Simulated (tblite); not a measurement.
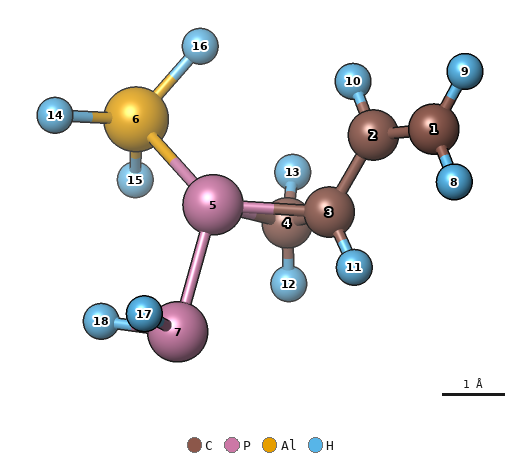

*The structure (ball-and-stick view, seen at a tilt; atoms are numbered from 1 in the order of the input). Sticks mark near contacts.*

## Run report: C4H11AlP2, frequency calculation

C4H11AlP2, computed with GFN2-xTB harmonic vibrations, gas phase (tblite 0.8.0).

It belongs to a series of runs on one base structure; here: phosphine turned into its AlH3 adduct.

**The input**
```
{"job": {"kind": "ir", "xc": "GFN2-xTB", "basis": "xTB"}, "charge": 0, "multiplicity": 1}
C     -2.944737     0.446183     1.412279
C     -1.851703    -0.150999     0.962413
C     -1.014074     0.383593    -0.114194
C     -0.149730    -0.533391    -0.912080
P      0.820616     0.495672     0.274557
Al     2.183646    -1.580307     0.607995
P      1.480679     2.038842    -1.089235
H     -3.290687     1.380234     1.000270
H     -3.536344     0.022947     2.204437
H     -1.511199    -1.085689     1.390988
H     -1.415829     1.254466    -0.626628
H     -0.039325    -0.331346    -1.971021
H     -0.196422    -1.593241    -0.668956
H      3.350534    -0.824329     1.335564
H      2.438649    -2.010212    -0.883141
H      1.076243    -2.347064     1.414538
H      1.815889     2.923519    -0.063236
H      2.775033     1.517441    -1.139524
```

The first line tells a small driver script what to run in tblite; the rest is the geometry in Å.

Run on 1 CPU thread, shared host.

Launched with:
```bash
OMP_NUM_THREADS=1 python <driver script> task.json out
```

**Output**
```
mode    cm-1     km/mol
  1      23.3      2.03
  2      74.0      1.57
  3      78.3      0.34
  4     106.2      1.82
  5     115.5      5.23
  6     140.1      3.00
  7     177.6      0.69
  8     231.8      1.13
  9     252.7      5.64
 10     324.3      0.73
 11     387.7      2.88
 12     411.3     10.60
 13     443.9      2.31
 14     507.8      0.97
 15     586.7      1.81
 16     668.2     59.64
 17     688.5     84.62
 18     722.9    735.74
 19     726.6     43.68
 20     750.1    102.30
 21     754.6    121.95
 22     771.9    244.35
 23     833.3     10.25
 24     872.9      4.33
 25     888.6     10.26
 26     931.6     13.24
 27     983.3      5.96
 28     993.7      2.95
 29    1016.0     13.49
 30    1112.7      7.16
 31    1135.0      7.88
 32    1178.4     13.59
 33    1240.4      1.37
 34    1308.0      4.70
 35    1387.0      1.80
 36    1412.1      2.57
 37    1655.9    323.60
 38    1659.7     99.55
 39    1676.2    307.67
 40    1684.9     16.00
 41    2243.7     43.20
 42    2299.4     88.49
 43    2970.4      4.26
 44    2988.2      7.59
 45    3032.3      3.87
 46    3048.7     13.43
 47    3101.9     17.77
 48    3139.7     22.72
```

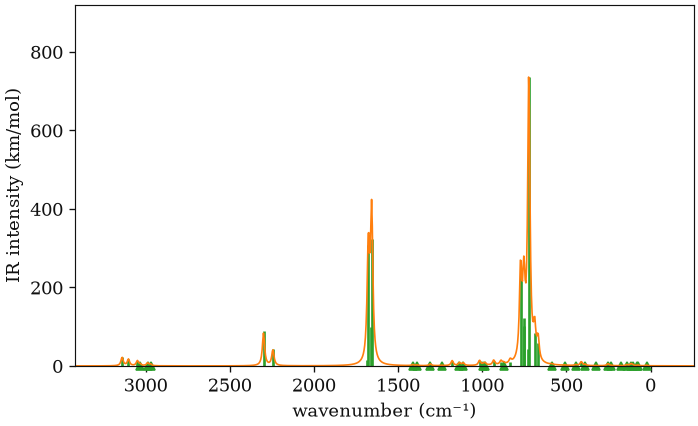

*Harmonic infrared spectrum, unscaled: sticks (degenerate modes added up, dark ones marked on the axis) with a Lorentzian envelope of 16 cm⁻¹ full width, scaled to the tallest stick.*

48 modes from 23 to 3140 cm⁻¹, none imaginary. The strongest line is at 723 cm⁻¹ (736 km/mol).

**Key numbers**

- outcome: converged
- total energy: −550.9927 eV
- zero-point energy: 76.8220 kcal/mol
- peak memory: 0.18 GiB
